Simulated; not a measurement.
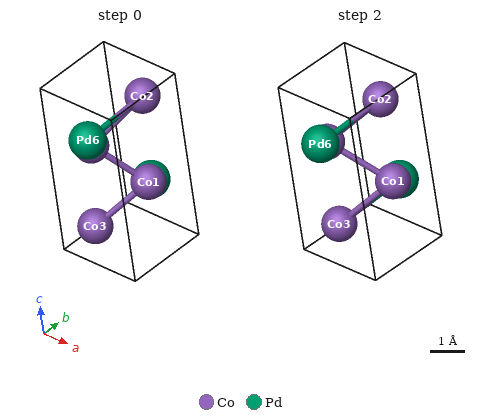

The structure of crystalline Co$_{2}$Pd (a generated structure, set up in P1) (coarse preliminary run) before (left) and after (right) a relaxation, at one scale.

Style: ball-and-stick. Shown: the cell of the calculation, slightly off an axis.

These are results of DFT PBE, scalar-relativistic, plane waves, PAW, not measurements.

Input file:
```yaml
crystal:
  lattice:
    - [-0.0029368099, 2.9757219361, -0.0206305764]
    - [-1.4442446965, -1.5165338716, 4.2056109869]
    - [5.9843639974, -0.0058736199, 0.0689635003]
  atoms:
    - { symbol: Co, position: [0.7550626071, 0.629010611, 0.3863914859], spin: -2.13 }
    - { symbol: Co, position: [0.8244274789, 0.6601858162, 0.9262199582], spin: -2.13 }
    - { symbol: Co, position: [0.1641917148, 0.3389174403, 0.0786429172], spin: -2.13 }
    - { symbol: Co, position: [0.2477769674, 0.3709828512, 0.5867620087], spin: -2.13 }
    - { symbol: Pd, position: [0.4579945234, -0.0459632437, 0.2491694812], spin: -0.24 }
    - { symbol: Pd, position: [0.5505467084, 0.0468665249, 0.7728141489], spin: -0.24 }
basis:
  ecutwfc: 420
kpoints:
  mp_grid: { grid: [8, 8, 4] }
hamiltonian:
  xc: pbe
scf:
  occupations: { method: gaussian, width: 0.2 }
  lower_state_search: "off"
output:
  forces: true
  stress: true
  eigenvalues: true
  populations: true
magnetization:
  spin_polarized: true
relax:
  adjacent_minimum: "off"
  f_tol: 0.025
  max_steps: 60
  cell: { stress_tol: 0.25 }
```

Command:
```bash
dft run input.yaml --threads 4 --pin off --max-ram 8192MiB --backend cpu --events-out ev --progress --plain --runs-dir out
```

Describe what moved and what it gained.

Answer. The run was cut off at its time limit before the relaxation converged, so the last structure is only a point on the way. Over 2 geometry steps the energy falls by 178 meV per atom. Largest force component: 2.6 eV/Å at the start, 0.13 eV/Å at the end. Pressure: 10.64 GPa at the start and 0.34 GPa at the end. The largest move relative to the cell is that of Pd6, 0.23 Å along [−2 −2 −1]. By element the largest moves are Pd 0.23 Å, Co 0.22 Å. The volume changes by +1.9 %, with a 2.976 → 2.958 Å (−0.6 %), b 4.698 → 4.740 Å (+0.9 %), c 5.985 → 6.071 Å (+1.4 %), α 107.3° → 108.8°, β 90.1° → 90.0°, γ 109.2° → 107.6°. Some distances before and after: Co1–Pd6 3.006 → 2.660 Å, Co3–Pd6 2.327 → 2.647 Å, Co1–Pd5 2.327 → 2.634 Å, Co1–Co4 2.661 → 2.367 Å. The space group stays P1 (No. 1).

A run of the PBE cell relaxation behind this (6 atoms in its input) was stopped at its time limit after 9.6 min of wall time on 4 threads of Intel Xeon Platinum 8259CL (Skylake/Cascade Lake), with a peak memory of 1.2 GiB. The host was shared, so the time is rough. The program was a development build.
